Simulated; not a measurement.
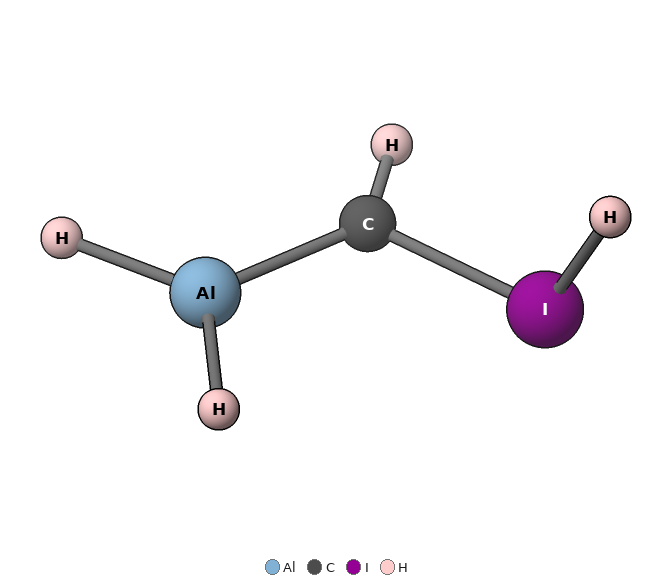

Computed geometry: PBE0-D4/def2-TZVP optimisation. No frequency run is at hand to confirm it as a minimum. Properties computed with RKS PBE0-D4/def2-TZVP, core potentials on I.

What does the calculation give?

The species is CH4AlI.
- dipole moment: 3.30 D
- dispersion correction: −12.1 kJ/mol

A run of the PBE0-D4/def2-TZVP calculation behind this (7 atoms in its input) took 15 s of wall time on 2 threads of Intel Xeon 6975P-C. The host was shared with other jobs. The program was a development build.
